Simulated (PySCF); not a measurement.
```xyz
10
charge 0, multiplicity 1
B     1.8835    0.5427   -0.0890
N     0.5523    0.1871    0.1806
C    -0.5340   -0.1499    0.4660
C    -1.8802   -0.5494    0.5075
H     2.4462    0.6852    1.0191
H     1.9439    1.5548   -0.6451
H     2.3307   -0.2090   -0.8430
H    -1.9443   -1.5634    0.9545
H    -2.4072   -0.6646   -0.4360
H    -2.3254    0.2084    1.1677
```

Geometry: a frame of a GFN2-xTB molecular-dynamics simulation, not a minimum.

Work out the structure from the coordinates.

The molecule is C₂H₆BN. SMILES: `[BH3-][N+]#CC`. It has no ring. Among its groups: B–H bond. Coordination, clear cases only: 1 B tetrahedral; 1 N linear; 1 C tetrahedral.

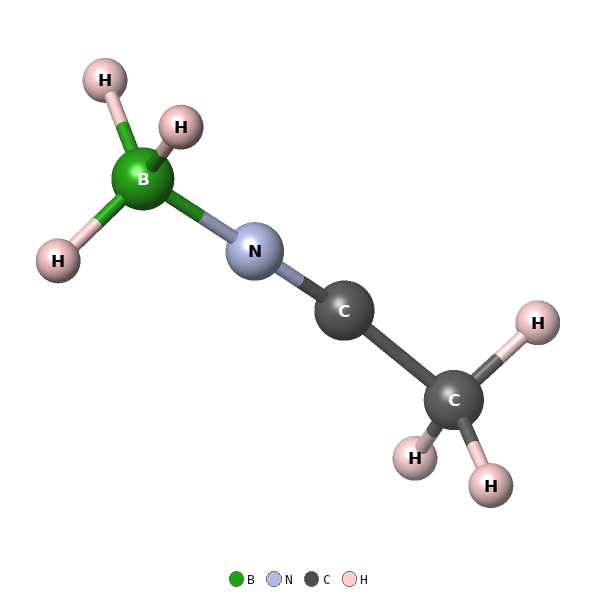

Run time: the TDDFT PBE0/def2-SVPD run behind this (10 atoms in its input) needed 17 s (wall time) on one thread (processor not recorded).
